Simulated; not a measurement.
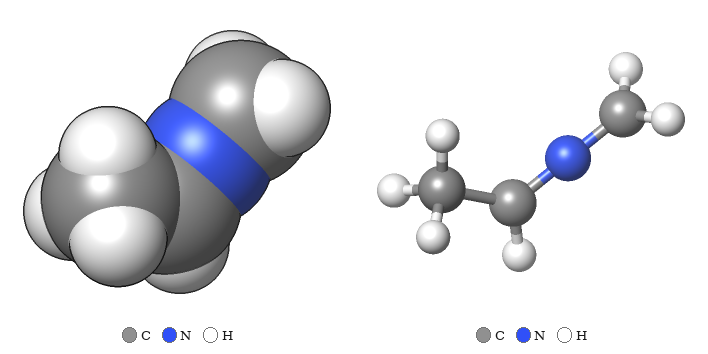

Source: calculation with the program.

Two views of one molecule.

The species has charge +1 and is a spin singlet.

Identify the structure.

It has 10 atoms: 3 carbon, 6 hydrogen and 1 nitrogen (C₃H₆N⁺). This geometry has Cs symmetry. Coordination: 1 C tetrahedral; 2 C trigonal planar; 1 N linear.

Cost: the PBE0-D4/def2-TZVP run behind this (10 atoms in its input) needed 20 s of wall time on 2 threads of Arm Neoverse V1. The host was shared, so the time is rough. The program was a development build.
